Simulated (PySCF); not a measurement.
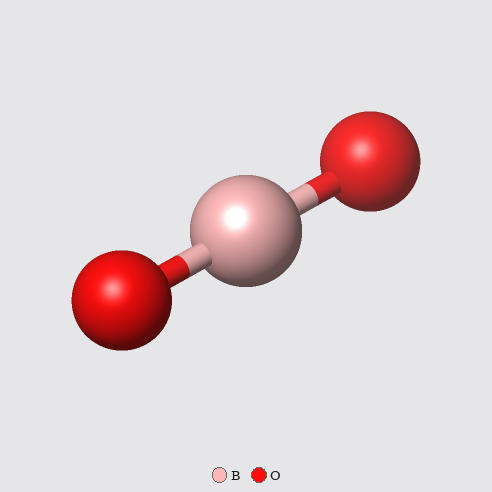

The species has charge −1 and is a spin singlet. The geometry was computed by an optimisation with PBE0/def2-TZVPD.

Draw it as a skeletal formula.

SMILES: O=B[O-]

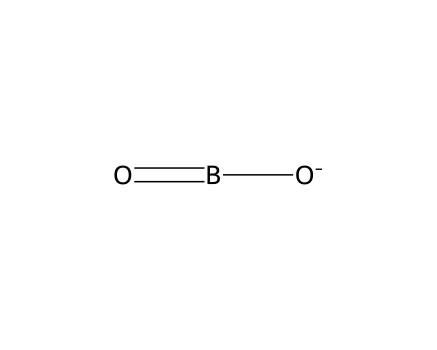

The calculation behind this (3 atoms in its input) needed 4.8 s of wall time on 4 threads (processor not recorded).
